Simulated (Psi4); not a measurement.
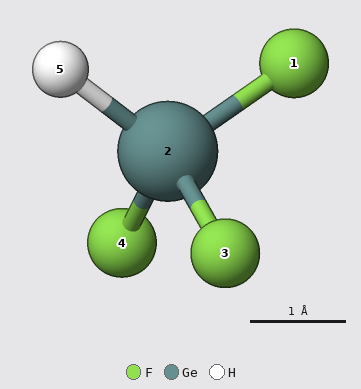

**Figure 1.** The structure (ball-and-stick view, seen at a tilt; atoms are numbered from 1 in the order of the input). Sticks mark near contacts. Bond lengths as drawn: F–Ge 1.71 Å and Ge–H 1.52 Å.

GeHF3: excited-state calculation

GeHF3, SMILES [F][GeH]([F])[F], computed with CIS/def2-SVP, RHF (Psi4 1.11).

The geometry comes from this level: PBE0-D4/def2-TZVP.

What the program printed:
```
=> Loading Basis Set <=

    Name: DEF2-SVP
    Role: ORBITAL
    Keyword: BASIS

         ---------------------------------------------------------
                                   SCF
                              RHF Reference
                        1 Threads,   1525 MiB Core
         ---------------------------------------------------------

  ==> Geometry <==

    Molecular point group: c1
    Full point group: C1

    Geometry (in Bohr), charge = 0, multiplicity = 1:

       Center              X                  Y                   Z               Mass
    ------------   -----------------  -----------------  -----------------  -----------------
         F           -0.152306917387    -1.335244988924     2.758408307811    18.998403162730
         GE           0.500404492613     0.035562341076    -0.088086152189    73.921177761000
         F           -0.952227977387     2.916260851076    -0.065409442189    18.998403162730
         F           -1.018368397387    -1.731898498924    -2.319285782189    18.998403162730
         H            3.315340522613     0.235873311076    -0.583950282189     1.007825032230

  Running in c1 symmetry.

  Rotational constants: A =      0.19187  B =      0.19186  C =      0.11872 [cm^-1]
  Rotational constants: A =   5752.20727  B =   5751.95554  C =   3559.20924 [MHz]
  Nuclear repulsion =  331.339371819640235

  Charge       = 0
  Multiplicity = 1
  Electrons    = 60
  Nalpha       = 30
  Nbeta        = 30

  ==> Algorithm <==

  SCF Algorithm Type is PK.
  DIIS enabled.
  MOM disabled.
  Fractional occupation disabled.
  Guess Type is SAD.
  Energy threshold   = 1.00e-06
  Density threshold  = 1.00e-06
  Integral threshold = 1.00e-12

  ==> Primary Basis <==

  Basis Set: DEF2-SVP
    Blend: DEF2-SVP
    Number of shells: 33
    Number of basis functions: 79
    Number of Cartesian functions: 85
    Spherical Harmonics?: true
    Max angular momentum: 2

  ==> Integral Setup <==

  Using in-core PK algorithm.
   Calculation information:
      Number of atoms:                   5
      Number of AO shells:              33
      Number of primitives:             71
      Number of atomic orbitals:        85
      Number of basis functions:        79

      Integral cutoff                 1.00e-12
      Number of threads:                 1

  Performing in-core PK
  Using 9988760 doubles for integral storage.
  We computed 140013 shell quartets total.
  Whereas there are 157641 unique shell quartets.

  ==> DiskJK: Disk-Based J/K Matrices <==

    J tasked:                  Yes
    K tasked:                  Yes
    wK tasked:                  No
    Memory [MiB]:             1144
    Schwarz Cutoff:          1E-12

  Minimum eigenvalue in the overlap matrix is 3.3228980938E-02.
  Reciprocal condition number of the overlap matrix is 9.6775997327E-03.
    Using symmetric orthogonalization.

  ==> Pre-Iterations <==

  SCF Guess: Superposition of Atomic Densities via on-the-fly atomic UHF (no occupation information).

   -------------------------
    Irrep   Nso     Nmo
   -------------------------
     A         79      79
   -------------------------
    Total      79      79
   -------------------------

  ==> Iterations <==

                        Total Energy        Delta E     RMS |[F,P]|

   @RHF iter SAD: -2369.28241137751820   -2.36928e+03   0.00000e+00
   @RHF iter   1: -2373.05183542398890   -3.76942e+00   2.53122e-02 ADIIS/DIIS
   @RHF iter   2: -2373.57813790676755   -5.26302e-01   1.74760e-02 ADIIS/DIIS
   @RHF iter   3: -2373.86431801772142   -2.86180e-01   1.39097e-03 ADIIS/DIIS
   @RHF iter   4: -2373.86709042457915   -2.77241e-03   3.23469e-04 ADIIS/DIIS
   @RHF iter   5: -2373.86732467435513   -2.34250e-04   4.91046e-05 DIIS
   @RHF iter   6: -2373.86733653378633   -1.18594e-05   9.69678e-06 DIIS
   @RHF iter   7: -2373.86733725712156   -7.23335e-07   1.57011e-06 DIIS
   @RHF iter   8: -2373.86733727753290   -2.04113e-08   2.59472e-07 DIIS
  Energy and wave function converged.

  ==> Post-Iterations <==

    Orbital Energies [Eh]
    ---------------------

    Doubly Occupied:

       1A   -405.319311     2A    -52.240282     3A    -46.342489
       4A    -46.342488     5A    -46.341704     6A    -26.299271
       7A    -26.299234     8A    -26.299218     9A     -7.306253
      10A     -5.286529    11A     -5.286528    12A     -5.283762
      13A     -1.778117    14A     -1.778110    15A     -1.762855
      16A     -1.757862    17A     -1.757861    18A     -1.578085
      19A     -1.541964    20A     -1.541936    21A     -0.818289
      22A     -0.712196    23A     -0.712187    24A     -0.707698
      25A     -0.668906    26A     -0.668894    27A     -0.649673
      28A     -0.649658    29A     -0.646502    30A     -0.573705

    Virtual:

      31A      0.137652    32A      0.155147    33A      0.155163
      34A      0.240207    35A      0.283649    36A      0.468193
      37A      0.496413    38A      0.496428    39A      0.586541
      40A      0.617234    41A      0.617246    42A      0.850432
      43A      0.850465    44A      1.025725    45A      1.473248
      46A      1.473260    47A      1.505574    48A      1.505582
      49A      1.506967    50A      1.531192    51A      1.629308
      52A      1.629318    53A      1.678109    54A      1.810451
      55A      1.810464    56A      1.988598    57A      1.988608
      58A      2.104491    59A      2.125606    60A      2.564911
      61A      2.564956    62A      2.729298    63A      2.729310
      64A      2.879966    65A      3.395503    66A      3.428426
      67A      3.428436    68A      3.435103    69A      3.439456
      70A      3.439480    71A      3.450290    72A      3.485145
      73A      3.485165    74A      3.578333    75A      3.647473
      76A      3.647492    77A      3.749664    78A      3.994145
      79A      3.994284

    Final Occupation by Irrep:
              A
    DOCC [    30 ]
    NA   [    30 ]
    NB   [    30 ]

  @RHF Final Energy: -2373.86733727753290

   => Energetics <=

    Nuclear Repulsion Energy =            331.3393718196402347
    One-Electron Energy =               -3972.5103755903805904
    Two-Electron Energy =                1267.3036664932074018
    Total Energy =                      -2373.8673372775328971

Computation Completed

Properties will be evaluated at   0.000000,   0.000000,   0.000000 [a0]

Properties computed using the SCF density matrix

 Multipole Moments:

 ------------------------------------------------------------------------------------
     Multipole            Electronic (a.u.)      Nuclear  (a.u.)        Total (a.u.)
 ------------------------------------------------------------------------------------

 L = 1.  Multiply by 2.5417464519 to convert [e a0] to [Debye]
 Dipole X            :          0.8703262            0.2221547            1.0924809
 Dipole Y            :          0.0615966            0.0159245            0.0775211
 Dipole Z            :         -0.1528670           -0.0392894           -0.1921564
 Magnitude           :                                                    1.1119569

 ------------------------------------------------------------------------------------

	total time  =          2 seconds =       0.03 minutes

******************************************************************************************
**********                               WARNING                                **********
**********       The names of excited state variables changed between 1.5       **********
**********     and 1.6. For a quick solution, remove the symmetry specifier     **********
**********   from the variable name. For full details, see 'Notes on Psivars'   **********
**********                        in the documentation.                         **********
******************************************************************************************

         ---------------------------------------------------------
                         TDSCF excitation energies
         ---------------------------------------------------------

  ==> Options <==

     Residual threshold  : 1.0000e-04
     Initial guess       : denominators
     Reference           : RHF
     Solver type         : TDA (Davidson)

  ==> Requested Excitations <==

      3 singlet states with A symmetry

  ==> Seeking the lowest 3 singlet states with A symmetry

                         Generalized Davidson Solver

  ==> Options <==

    Max number of iterations        = 60
    Eigenvector tolerance           = 1.0000e-04
    Max number of expansion vectors = 600

  => Iterations <=
                           Max[D[value]]     Max[|R|]   # vectors
  DavidsonSolver iter   1:   4.81950e-01  1.00604e-01     12
  DavidsonSolver iter   2:   2.03132e-02  7.03164e-02     15
  DavidsonSolver iter   3:   6.46986e-03  4.73522e-02     18
  DavidsonSolver iter   4:   2.76386e-03  1.98520e-02     21
  DavidsonSolver iter   5:   8.37563e-04  1.58822e-02     24
  DavidsonSolver iter   6:   2.04387e-04  7.36227e-03     27
  DavidsonSolver iter   7:   1.01456e-04  5.92734e-03     30
  DavidsonSolver iter   8:   4.74648e-05  2.79469e-03     33
  DavidsonSolver iter   9:   5.12159e-06  1.08484e-03     36
  DavidsonSolver iter  10:   5.07567e-07  3.61747e-04     39
  DavidsonSolver iter  11:   3.83725e-08  1.12821e-04     41
  DavidsonSolver iter  12:   3.13477e-09  5.00908e-05     43      Converged

******************************************************************************************
**********                               WARNING                                **********
**********  Length-gauge rotatory strengths are **NOT** gauge-origin invariant  **********
******************************************************************************************

                                    Excitation Energy         Total Energy        Oscillator Strength             Rotatory Strength
     #   Sym: GS->ES (Trans)        au              eV              au          au (length)    au (velocity)    au (length)    au (velocity)
    ---- -------------------- --------------- --------------- --------------- --------------- --------------- --------------- ---------------
     1        A->A (1 A)       0.44655         12.15123       -2373.42079      0.0300          0.0046         -0.0000         -0.0000
     2        A->A (1 A)       0.44657         12.15179       -2373.42077      0.0300          0.0046          0.0000          0.0000
     3        A->A (1 A)       0.45170         12.29138       -2373.41564      0.5864          0.5232          0.0000          0.0000

Contributing excitations
Only contributions with abs(coeff) > 1.00e-01 will be printed:

Excited State    1 (1 A):   0.44655 au   102.03 nm f = 0.0300
  Sums of squares: Xssq =  1.000000e+00
     23a  ->  31a    -0.122427 ( 1.499%)
     24a  ->  32a     0.143810 ( 2.068%)
     25a  ->  32a     0.113720 ( 1.293%)
     26a  ->  31a    -0.301400 ( 9.084%)
     26a  ->  33a     0.113519 ( 1.289%)
     28a  ->  31a     0.482459 (23.277%)
     29a  ->  33a     0.110149 ( 1.213%)
     30a  ->  32a    -0.702442 (49.342%)
     30a  ->  37a    -0.100110 ( 1.002%)

Excited State    2 (1 A):   0.44657 au   102.03 nm f = 0.0300
  Sums of squares: Xssq =  1.000000e+00
     22a  ->  31a    -0.122525 ( 1.501%)
     24a  ->  33a     0.143883 ( 2.070%)
     25a  ->  31a    -0.301540 ( 9.093%)
     25a  ->  33a    -0.113178 ( 1.281%)
     26a  ->  32a     0.113753 ( 1.294%)
     27a  ->  31a     0.482449 (23.276%)
     29a  ->  32a    -0.109731 ( 1.204%)
     30a  ->  33a    -0.702463 (49.345%)
     30a  ->  38a     0.100118 ( 1.002%)

Excited State    3 (1 A):   0.45170 au   100.87 nm f = 0.5864
  Sums of squares: Xssq =  1.000000e+00
     24a  ->  31a     0.242575 ( 5.884%)
     24a  ->  34a     0.103766 ( 1.077%)
     25a  ->  33a    -0.197893 ( 3.916%)
     26a  ->  32a    -0.197670 ( 3.907%)
     30a  ->  31a    -0.878986 (77.262%)
     30a  ->  35a    -0.166362 ( 2.768%)

******************************************************************************************
**********                               WARNING                                **********
**********       The names of excited state variables changed between 1.5       **********
**********     and 1.6. For a quick solution, remove the symmetry specifier     **********
**********   from the variable name. For full details, see 'Notes on Psivars'   **********
**********                        in the documentation.                         **********
******************************************************************************************
```

Standard output:
```
root 1: 12.1512 eV  f = 0.0300  A
root 2: 12.1518 eV  f = 0.0300  A
root 3: 12.2914 eV  f = 0.5864  A
total energy -2373.86733728 hartree = -64596.22043 eV
```

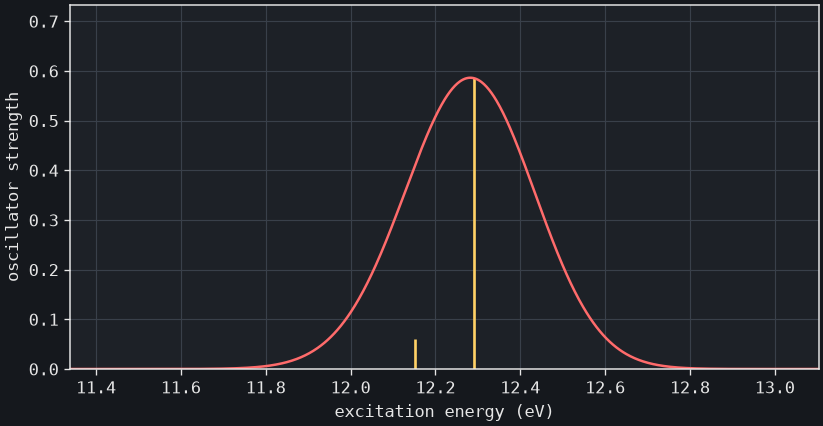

**Figure 2.** Computed excitations as sticks (degenerate states added up, dark ones marked on the axis), with a Gaussian envelope of 0.35 eV full width at half maximum, scaled to the tallest. Of the 3 states the lowest lies at 12.15 eV (f = 0.030); the strongest line is at 12.29 eV, or 101 nm (f = 0.586).

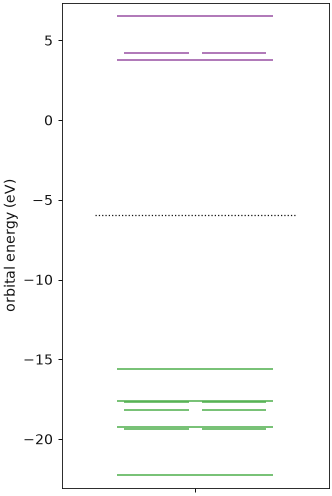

**Figure 3.** Orbital energies near the frontier (SCF reference); the dotted line parts filled from empty levels, and levels within 0.02 eV of each other stand side by side. Highest filled −15.61 eV, lowest empty 3.75 eV, 19.36 eV apart.

This output came from the following input.

Input file (run.py):
```python
import psi4

psi4.set_memory(1600000000)
psi4.set_num_threads(1)
psi4.core.set_output_file('psi4.out', False)

mol = psi4.geometry("""
F     -0.47205359    -1.38724795     2.80246384
Ge     0.18065782    -0.01644062    -0.04403062
F     -1.27197465     2.86425789    -0.02135391
F     -1.33811507    -1.78390146    -2.27523025
H      2.99559385     0.18387035    -0.53989475
units au
symmetry c1
""")

psi4.set_options({
    'basis': 'def2-SVP',
    'reference': 'rhf',
    'puream': True,
    'scf_type': 'pk',
    'save_jk': True,
})

from psi4.driver.procrouting.response.scf_response import tdscf_excitations
e_tot, wfn = psi4.energy('hf', return_wfn=True)
states = tdscf_excitations(wfn, states=3, tda=True)
for k, s in enumerate(states, 1):
    print(f"root {k}: {s['EXCITATION ENERGY'] * 27.211386:.4f} eV  f = {s['OSCILLATOR STRENGTH (LEN)']:.4f}  {s['SYMMETRY']}")
print(f'total energy {e_tot:.8f} hartree = {e_tot * 27.211386:.5f} eV')
```

Run as:
```bash
python run.py
```

Key numbers:

```csv
quantity,value
outcome,converged
total energy,−2373.867337 hartree
basis functions,79
HOMO of the SCF reference,−15.61 eV
LUMO of the SCF reference,3.75 eV
lowest excitation,12.15 eV
hardware,"1 thread of Intel Xeon @ 2.50GHz (Skylake/Cascade Lake), 16 GiB of memory available, shared host"
wall time,6 s
peak memory,0.28 GiB
```
